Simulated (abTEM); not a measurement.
# Simulated microscope pictures of TiCo along [001]

TiCo in the cubic space group Pm3̄m, a = 2.978 Å. Multislice simulation (abTEM) with 200 keV electrons focused to a probe of 25 mrad half-angle, through 36 Å of crystal along [001], averaged over 2 snapshots of vibrating atoms. The potential is that of free atoms plus the change by bonding from a density by PBE in GPAW (a 450 eV cutoff and 8 × 8 × 8 k-points). The annular bright-field detector collects from 12 to 25 mrad. Symbols in the lower left quarter mark the atom columns.

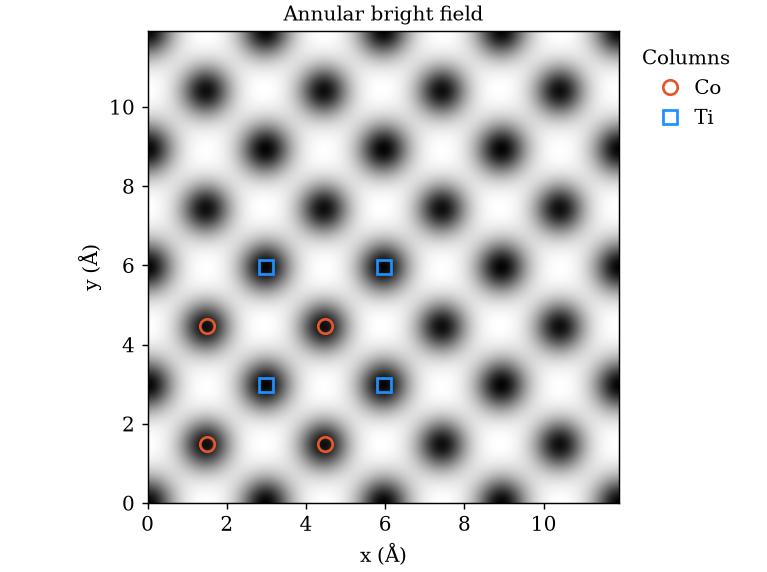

In the annular bright field atoms are dark: the Ti column lies about 23 % under the open gap and Co about 22 %.

Whether TiCo takes this structure at room conditions isn't tested here.

Cost of the run (abTEM, STEM image, TiCo): 17 s of wall time on 1 thread of Arm Neoverse N1, shared host.
